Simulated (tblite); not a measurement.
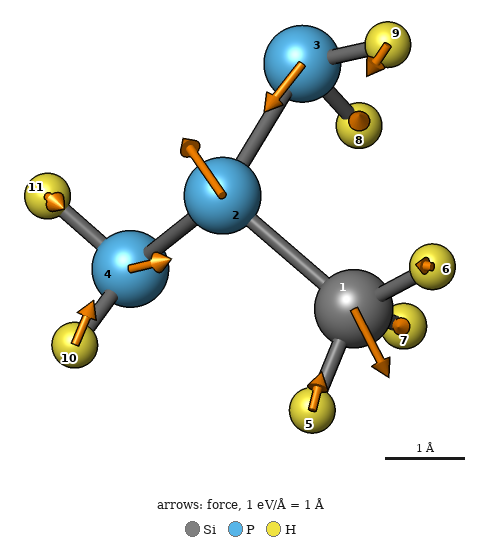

Starting geometry of SiP₃H₇ with the computed forces as orange arrows. The picture is a ball-and-stick view, seen at a tilt.

Method: tblite, GFN2-xTB geometry optimisation, gas phase. 

Is this structure relaxed? If not, where do the atoms go?

It isn't relaxed: the largest force vector, on P2, is 1.29 eV/Å. The final displacements have little in common with the starting forces (cosine between the two patterns 0.27). Over 137 geometry steps the energy falls by 9.44 kcal/mol. The atom that moves furthest after the best rigid fit is H9 (1.94 Å). By element the largest moves are H 1.94 Å, P 0.72 Å, Si 0.30 Å. Near-neighbour distances that change, for instance: P2–P3 2.284 → 2.167 Å, Si1–P2 2.219 → 2.260 Å, Si1–H5 1.497 → 1.465 Å, P4–H10 1.422 → 1.391 Å. Bond angles that change, for instance: P2–P3–H8 98.6° → 92.8°, P2–P3–H9 99.2° → 93.8°, P2–P4–H10 98.0° → 92.8°. Among other motions, groups turn about P2–P3 by about 120°.

Time and hardware: the GFN2-xTB geometry optimisation behind this (11 atoms in its input) took 0.85 s of wall time on one thread of Arm Neoverse V1, with a peak memory of 0.18 GiB. The host was shared, so the time is rough.
